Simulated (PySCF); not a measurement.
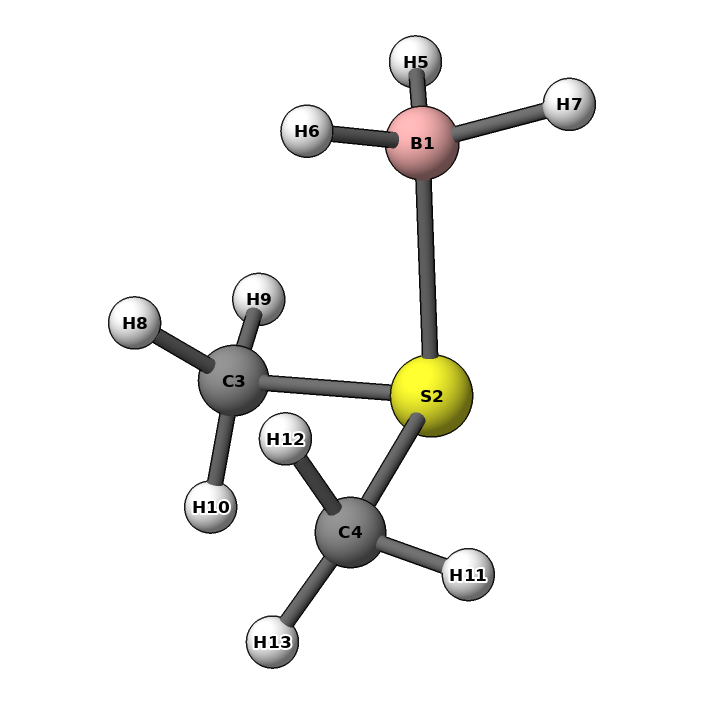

The questions are on isotropic NMR shieldings of the H atoms. Geometry: a distorted geometry made from a computed GFN2-xTB structure, not a minimum. Level of theory: GIAO PBE0/pcSseg-1 NMR shielding, non-relativistic, gas phase (PySCF 2.14.0).

List the isotropic NMR shieldings of the H atoms.

```json
{"atom": "H5", "σ (ppm)": "28.15"}
{"atom": "H6", "σ (ppm)": "29.38"}
{"atom": "H7", "σ (ppm)": "27.46"}
{"atom": "H8", "σ (ppm)": "28.48"}
{"atom": "H9", "σ (ppm)": "29.35"}
{"atom": "H10", "σ (ppm)": "30.18"}
{"atom": "H11", "σ (ppm)": "29.19"}
{"atom": "H12", "σ (ppm)": "28.41"}
{"atom": "H13", "σ (ppm)": "28.93"}
```

The PBE0/pcSseg-1 NMR shielding run behind this (13 atoms in its input) took 9.6 s on one thread (processor not recorded).
